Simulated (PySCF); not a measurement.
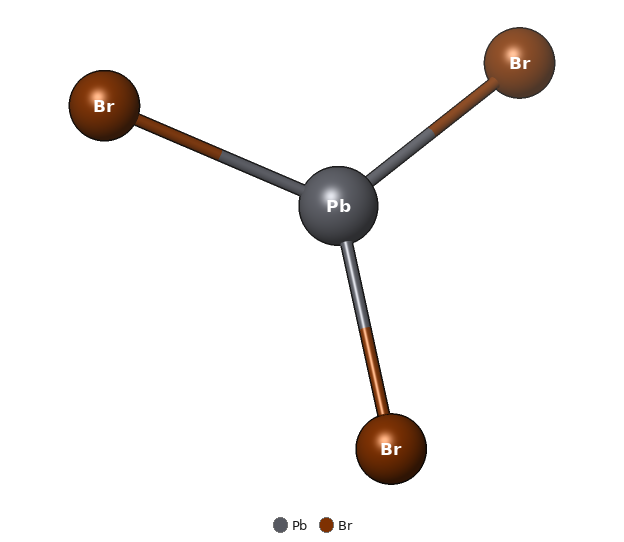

Ball-and-stick drawing of a structure. Every bond is drawn as one stick, whatever its order.

State: charge +1, singlet. The geometry was computed by an optimisation with PBE/def2-SVP with core potentials.

Description:

Formula PbBr3(+). This geometry has D3h symmetry. All atoms lie on one plane. Coordination: 1 Pb trigonal planar.

More results for the same structure follow; atom numbers are the same in all pictures, views and colours differ.

### Vibrations

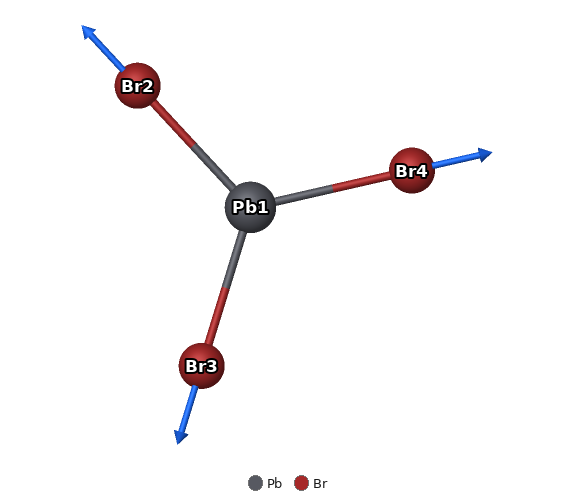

The arrows show one normal mode. Harmonic vibrations computed with RKS-based PBE, Pb def2-SVP with ECP60, Br def2-SVP; scalar-relativistic core potentials; density fitting (PySCF 2.14.0) at a stationary point of the same level.

What kind of motion is it?

Mostly in-phase stretching of 3 Pb–Br bonds.

Estimate its harmonic wavenumber.

191 cm⁻¹, symmetry a1' in D3h, infrared intensity 0.0 km/mol; it is mode 4 of 6 counted from the lowest.

### Thermal motion

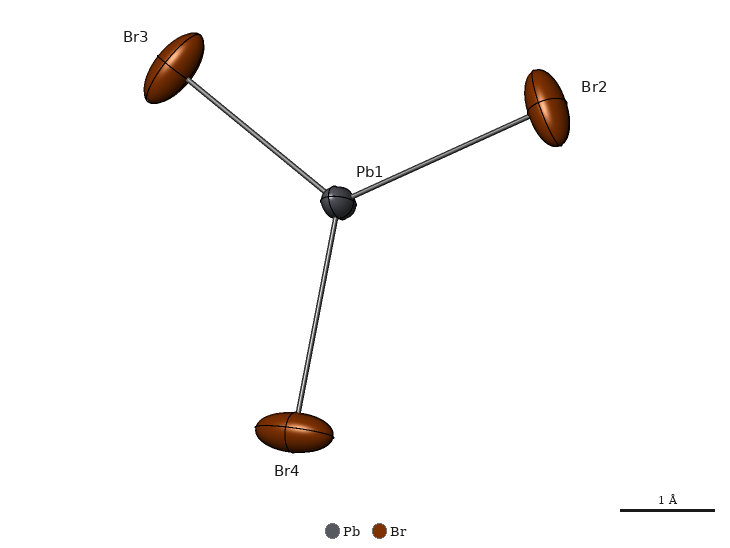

Displacement ellipsoids at the 50 % level, enlarged 2 times, from the internal vibrations of the free molecule (harmonic, no overall translation or rotation; no half-axis is drawn under 0.075 Å). Vibrations computed with RKS-based PBE, Pb def2-SVP with ECP60, Br def2-SVP; scalar-relativistic core potentials; density fitting (PySCF 2.14.0). Temperature: 400 K.

Which atom moves most?

Br2, Br3, Br4, with U_eq = 0.0108 Å².

Give the displacement parameters, one line for each set of equivalent atoms.

| atom | U_eq (Å²) | rms amplitudes (Å) |
| --- | --- | --- |
| Pb1 | 0.0048 | 0.055, 0.055, 0.090 |
| Br2, Br3, Br4 | 0.0108 | 0.069, 0.079, 0.146 |

### Charges

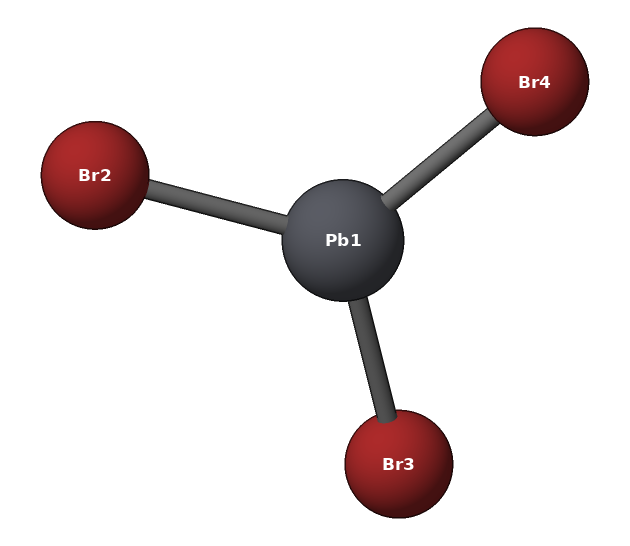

The questions are on Mulliken charges. Properties computed with RKS-based PBE, Pb def2-SVP with ECP60, Br def2-SVP; scalar-relativistic core potentials; density fitting (PySCF 2.14.0).

Give the Mulliken charges atom by atom.

| atom | value (e) |
| --- | --- |
| Pb1 | 0.84 |
| Br2 | 0.05 |
| Br3 | 0.05 |
| Br4 | 0.05 |

Mulliken values depend strongly on the basis set and can even reverse the polarity of a bond.

Cost: the PySCF run behind this (4 atoms in its input) needed 92 s of wall time on 2 threads (processor not recorded).
